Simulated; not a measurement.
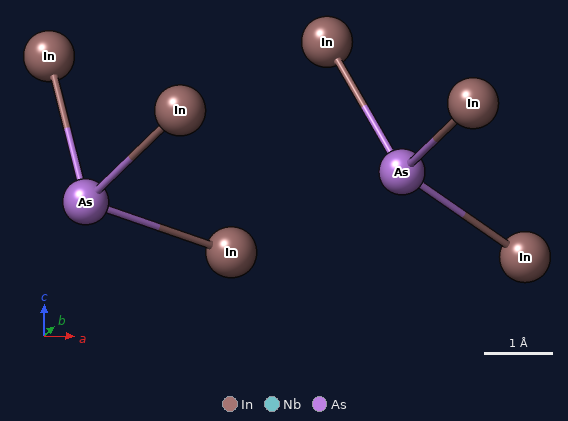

Two geometries of a defect cell of composition In30NbAs32 (cell charge +1), drawn at one scale. One is the start of a relaxation, the other its converged end. A ball-and-stick model of the atoms within 4.2 Å of the atom that moves most (axes of the cell of the calculation (origin shifted)), seen slightly off an axis.

Theory: DFT, PBEsol, PAW, plane waves. (plane-wave cutoff 420 eV; k-point mesh 1 × 1 × 1; mesh shifted by (0.25, 0.25, 0.25); no spin polarisation; atoms relaxed in a fixed cell; force threshold 0.03 eV/Å; at most 80 steps)

> Which one is relaxed?

The left one is the relaxed one. The atoms of the start lie slightly off their symmetric places, so part of the fall in energy undoes that. Over 5 geometry steps the energy falls by 1.842 eV per cell of the calculation. The largest force component goes from 1.2 to 0.0079 eV/Å. The atom that moves furthest is an As atom (0.68 Å along [−1 −1 −1]). Largest moves by element: As 0.68 Å, In 0.27 Å, Nb 0.07 Å. The lattice vectors keep their values. Among the contacts that change: As–In 2.578 → 2.678 Å, As–In 2.645 → 2.677 Å, As–In 2.672 → 2.678 Å. Bond angles that change, for instance: In–As–In 111.4° → 95.1°, In–As–In 109.9° → 95.0°.

Limits of the set-up: the cell is charged, on a uniform background, and energies carry no finite-size correction.

Time and hardware: the PBEsol relaxation behind this (63 atoms in its input) took 14 s on one NVIDIA GB300 GPU, with 8 threads of Arm Neoverse V2. Command: `dft run in.yaml --threads 8 --pin off --max-ram 118750MiB --runs-dir r --events-out ev --progress --plain --backend cuda --devices 0,`. The host was shared, so the time is rough. The program was a development build.
